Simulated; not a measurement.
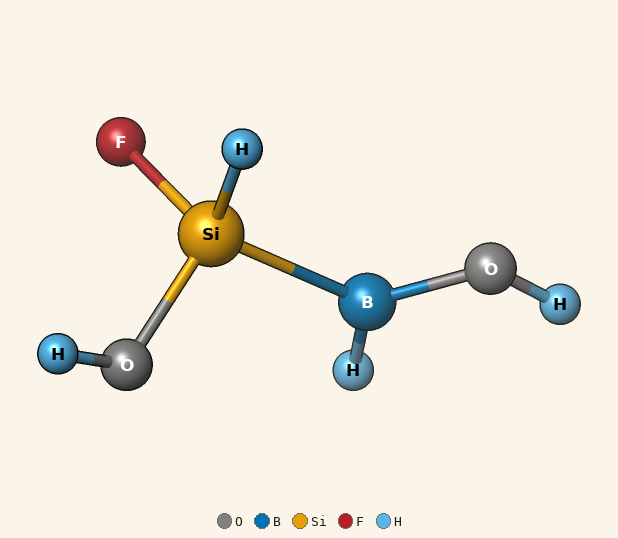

The picture shows the input geometry.

Input file:

```yaml
crystal:
  periodic: [false, false, false]
  atoms:
    - {symbol: O, position_ang: [-0.443663, 0.292064, 2.063222]}
    - {symbol: B, position_ang: [-0.210732, 0.775111, 0.824243]}
    - {symbol: Si, position_ang: [-0.115744, -0.544605, -0.708847]}
    - {symbol: O, position_ang: [1.352897, -0.338797, -1.409909]}
    - {symbol: F, position_ang: [-1.276524, -0.195603, -1.764548]}
    - {symbol: H, position_ang: [-0.474112, 0.969625, 2.745341]}
    - {symbol: H, position_ang: [-0.066907, 1.959843, 0.663323]}
    - {symbol: H, position_ang: [-0.324880, -1.980523, -0.375487]}
    - {symbol: H, position_ang: [1.647966, -0.983515, -2.054539]}
basis:
  gaussian: {orbitals: "6-31G*"}
hamiltonian: {xc: {name: BLYP}, dispersion: d4}
md: {timestep: 2 fs, n_steps: 30, ensemble: nvt_nose_hoover, temperature: 300, initial_velocities: maxwell_boltzmann, seed: 767}
```

It was started with:

```sh
dft run in.yaml --threads 2 --pin off --events-out ev --progress --plain --max-ram 4352MiB
```

Output (its end):

```
mean field -15430.92333329 eV, -567.0759730431 hartree, gradient 1.7e-5 eV, S^2 0.000000; 1 other end points of the search recorded, 0 dependent functions left out
the calculation of the forces begins
reference -15430.92365638 eV, -567.0759849162 hartree; 24, 24 occupied and 63, 63 virtual orbitals, 925 factors
md step    30: t =    60.00 fs  T =   167.6 K  F+E_penalty+E_count = -15431.26463850 eV  E_kin = 0.151613 eV  conserved = -15431.13406829 eV  (29 SCF iters, 5 dispersion substeps)
Total energy: -15431.26496158 eV, -567.0885276510 hartree
Atom 0 at    -0.289191     0.234982     2.072761 Å, force    -0.118341    -1.243078    -0.832654 eV/Å
Atom 1 at    -0.326169     0.835469     0.850898 Å, force     0.191046    -0.557828     0.290536 eV/Å
Atom 2 at    -0.182290    -0.470375    -0.680438 Å, force     0.615261    -0.340907    -1.473420 eV/Å
Atom 3 at     1.408180    -0.370103    -1.364042 Å, force    -0.683982    -1.371640     0.184231 eV/Å
Atom 4 at    -1.289199    -0.244048    -1.908535 Å, force     0.487168    -0.018403     0.819825 eV/Å
Atom 5 at    -0.292881     0.838073     2.812077 Å, force     0.020268     0.928584     0.947155 eV/Å
Atom 6 at    -0.309384     2.002197     0.816812 Å, force    -0.099126     0.971340    -0.302578 eV/Å
Atom 7 at    -0.240200    -1.934169    -0.309478 Å, force    -0.335166     0.123480     0.174823 eV/Å
Atom 8 at     1.626278    -1.340205    -1.583727 Å, force    -0.077129     1.508452     0.192082 eV/Å
Dipole moment:     0.031818     0.025422     0.628960 e Å
```

Self-consistency was reached.

Timing: the run behind this (9 atoms in its input) needed 45 s (wall time) on 2 threads of Arm Neoverse V1. The host was shared with other jobs. The program was a development build.
